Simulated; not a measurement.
## Calibrating wB97X-V/def2-TZVPP on molecular compounds of Sn

The vertical ionisation energy (cation less neutral) in eV of 6 molecular compounds of Sn: x at wB97X-V/def2-TZVPP, y at CCSD(T)/def2-TZVPP. Shapes, held fixed at every level: PBE0-D4/def2-TZVP. Flexible molecules stand in one conformer, not always the lowest. Programs: an electronic-structure code.

| molecule | x (eV) | y (eV) |
| --- | --- | --- |
| CH6OSSiSn (SMILES C[S][Sn][O][SiH3]) | 8.95 | 8.94 |
| CH3ClSSn (SMILES C[S][Sn][Cl]) | 9.18 | ? |
| Sn(NH2)Br | 9.53 | 9.64 |
| SnBrCl (SMILES [Cl][Sn][Br]) | 10.01 | 9.90 |
| Sn(OH)F | 10.27 | 10.28 |
| SnBrF (SMILES [F][Sn][Br]) | 10.31 | 10.24 |

Fit y = c + s·x to the known rows and predict y for CH3ClSSn.


1. Means of the 5 rows: x = 9.8140, y = 9.800.
2. Σ(Δx)² = 1.3195, Σ(Δx·Δy) = 1.2452, so the slope is 1.2452/1.3195 = 0.94369.
3. Intercept: 9.800 − (0.94369) × 9.8140 = 0.539. The largest residual of the fit is 0.11.
4. CH3ClSSn: 0.539 + 0.94369 × 9.18 = 9.20 eV.

CCSD(T)/def2-TZVPP gives 9.15 eV, so the prediction is off by +0.05 eV, within the largest residual. Uncorrected, wB97X-V/def2-TZVPP misses CH3ClSSn by +0.03 eV, and the other rows by 0.06 on average. The line makes this one worse. Left out in turn, the other rows are missed by 0.11 eV on average, worse than no correction. Cations run unrestricted. For atoms past krypton def2 sets carry core potentials with scalar relativity. Relativity is left out for Br. Outer-core shells of Br, Sn are correlated, in sets that cover them unevenly.

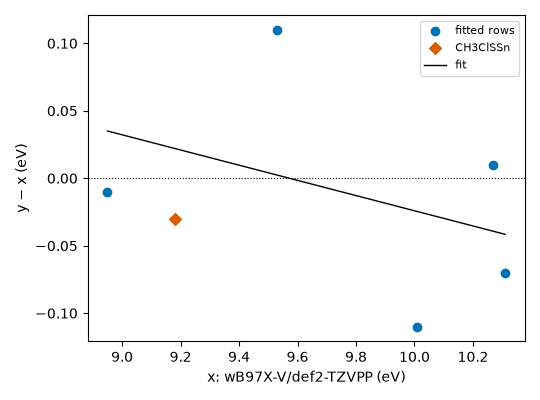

The correction y − x against x, with the fitted line and the withheld molecule.

Wall time of the runs with 3 to 11 atoms in the input: wB97X-V/def2-TZVPP single point (6 runs), 1.7 to 16 s each on 2 to 4 threads, plus one NVIDIA H100 GPU for one of the runs; CCSD(T)/def2-TZVPP single point (6 runs), 5.5 to 12 s each on 2 to 4 threads, plus one NVIDIA H100 GPU for 3 of the runs. They ran on 2 to 4 threads of various AMD EPYC and Arm Neoverse processors (where recorded), plus one NVIDIA H100 GPU for 4 of the runs. Each time covers all that its run computed. Some hosts and some GPUs were shared, and the program was a development build.
